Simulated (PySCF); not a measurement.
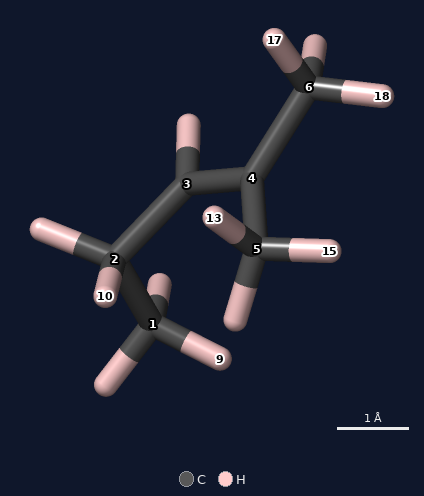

The structure as given in the input (stick view, seen at a tilt; atoms are numbered from 1 in the order of the input).

NMR shielding calculation, with input and output: C₆H₁₂

System: C₆H₁₂, SMILES CCC=C(C)C.
Method: GIAO PBE/pcSseg-1 NMR shielding, non-relativistic, gas phase (PySCF 2.14.0).

The geometry comes from this level: GFN2-xTB, MD frame at 3516 fs, 200 K. Figures and captions count atoms from 1; the log counts them from 0 in places.

Input file
```
{"job": {"kind": "nmr", "xc": "PBE", "basis": "pcSseg-1", "pop": false}, "charge": 0, "multiplicity": 1}
C      3.301075    -3.804981     0.652885
C      3.419985    -2.295254     0.372412
C      2.700274    -1.546372     1.451595
C      1.483710    -1.022444     1.470490
C      0.605177    -0.986960     0.242841
C      1.068936    -0.161033     2.651266
H      3.824091    -4.044585     1.571110
H      3.744931    -4.439272    -0.129623
H      2.294434    -4.199834     0.731886
H      2.930825    -2.024740    -0.543190
H      4.497354    -1.963035     0.226862
H      3.284995    -1.489842     2.428604
H      0.793119    -0.003664    -0.236545
H      0.717362    -1.800399    -0.446898
H     -0.461550    -0.933342     0.540645
H      1.636150    -0.420775     3.612473
H      1.260948     0.912820     2.428731
H     -0.011331    -0.195156     2.915555
```

The first line tells a small driver script what to run in PySCF; the rest is the geometry in Å.

Run on 1 CPU thread, shared host.

Run as:
```bash
OMP_NUM_THREADS=1 python <driver script> task.json out
```

The program's output
```
coarse grid: 13960 points
cycle   1  E = -235.3011332146  dE =  1.848e-01  |g| = 6.384e-01  |ddm| = 3.607e+00
cycle   2  E = -235.1413278278  dE =  1.598e-01  |g| = 9.849e-01  |ddm| = 1.652e+00
cycle   3  E = -235.4159042422  dE = -2.746e-01  |g| = 8.727e-02  |ddm| = 1.138e+00
cycle   4  E = -235.4167372684  dE = -8.330e-04  |g| = 6.737e-02  |ddm| = 1.422e-01
cycle   5  E = -235.4179131211  dE = -1.176e-03  |g| = 1.262e-02  |ddm| = 6.766e-02
cycle   6  E = -235.4179469373  dE = -3.382e-05  |g| = 5.193e-03  |ddm| = 1.534e-02
cycle   7  E = -235.4179533051  dE = -6.368e-06  |g| = 5.270e-04  |ddm| = 4.485e-03
final grid: 131712 points
cycle   8  E = -235.4696203349  dE = -3.843e-05  |g| = 1.359e-02  |ddm| = 4.659e-02
cycle   9  E = -235.4695532367  dE =  6.710e-05  |g| = 2.077e-02  |ddm| = 3.093e-02
cycle  10  E = -235.4696697513  dE = -1.165e-04  |g| = 7.235e-04  |ddm| = 1.980e-02
cycle  11  E = -235.4696698694  dE = -1.181e-07  |g| = 3.148e-04  |ddm| = 1.336e-03
cycle  12  E = -235.4696698899  dE = -2.048e-08  |g| = 1.360e-04  |ddm| = 3.631e-04
cycle  13  E = -235.4696698943  dE = -4.468e-09  |g| = 4.028e-05  |ddm| = 1.492e-04
cycle  14  E = -235.4696698947  dE = -4.029e-10  |g| = 8.216e-06  |ddm| = 4.174e-05
```

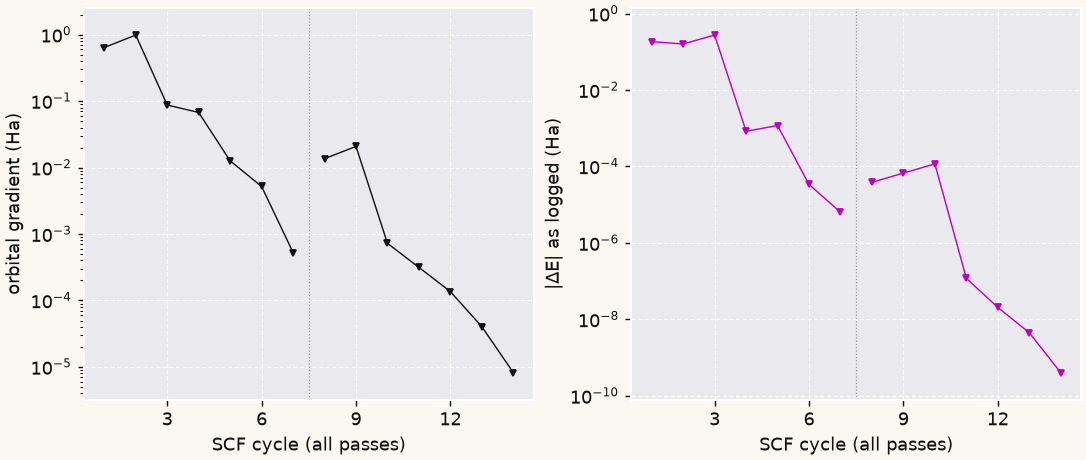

Convergence of the self-consistent field: orbital gradient and size of the energy change against the SCF cycle. The dotted line marks the change from a coarse to the final integration grid. The first 7 cycles use a coarse grid, the final grid takes over at cycle 8, and the field converges after 14 cycles in all.

```
converged SCF energy = -235.4696698947

GIAO shielding tensors (ppm)
atom      isotropic    diamagn.    paramagn.     s11        s22        s33       span
  0 C      166.853     237.307     -70.454    148.603    165.549    186.407     37.804
  1 C      153.657     253.496     -99.840    136.921    159.183    164.867     27.947
  2 C       44.138     251.490    -207.352    -53.995     62.825    123.584    177.579
  3 C       48.325     257.096    -208.771    -57.269     55.137    147.108    204.377
  4 C      163.242     253.829     -90.587    148.617    159.301    181.807     33.190
  5 C      147.280     247.594    -100.314    117.821    142.973    181.044     63.223
  6 H       30.665      24.251       6.414     26.916     28.687     36.392      9.475
  7 H       30.296      23.562       6.734     26.166     27.148     37.575     11.409
  8 H       31.011      28.659       2.352     27.058     29.999     35.976      8.918
  9 H       29.560      35.266      -5.707     25.786     29.961     32.933      7.147
 10 H       28.853      28.041       0.812     24.823     26.853     34.881     10.058
 11 H       25.248      31.178      -5.930     22.330     24.546     28.869      6.540
 12 H       29.429      34.212      -4.782     25.795     27.053     35.440      9.645
 13 H       29.637      33.981      -4.345     24.917     30.235     33.758      8.841
 14 H       29.795      33.640      -3.845     25.986     28.677     34.721      8.734
 15 H       28.475      27.847       0.628     24.978     27.583     32.863      7.884
 16 H       28.843      30.616      -1.773     25.681     26.747     34.100      8.419
 17 H       29.377      30.547      -1.170     25.814     27.895     34.423      8.609
```

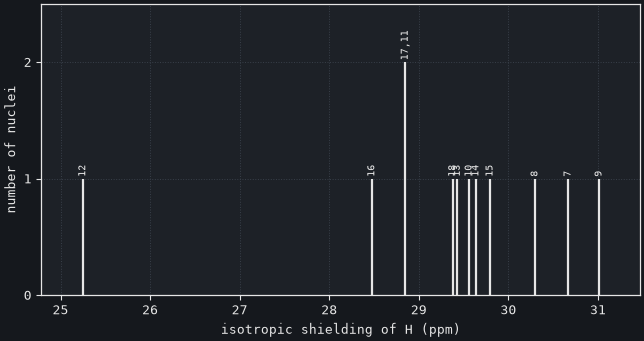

Isotropic shieldings of the hydrogen nuclei in this fixed geometry, labelled by atom number; shielding grows to the right, so chemical shift grows to the left. The least shielded is H12 (25.2 ppm), the most shielded H9 (31.0 ppm).

Summary

```json
{"quantity": "outcome", "value": "converged"}
{"quantity": "total energy", "value": "−235.469670 hartree"}
{"quantity": "HOMO", "value": "−5.52 eV"}
{"quantity": "LUMO", "value": "−0.38 eV"}
{"quantity": "dipole moment", "value": "0.40 D"}
{"quantity": "isotropic shielding, C", "value": "44.1 to 166.9 ppm"}
{"quantity": "isotropic shielding, H", "value": "25.2 to 31.0 ppm"}
{"quantity": "wall time", "value": "27 s"}
{"quantity": "peak memory", "value": "0.63 GiB"}
```

Hardware used: one thread of AMD EPYC 7B13. The machine was shared with other jobs.
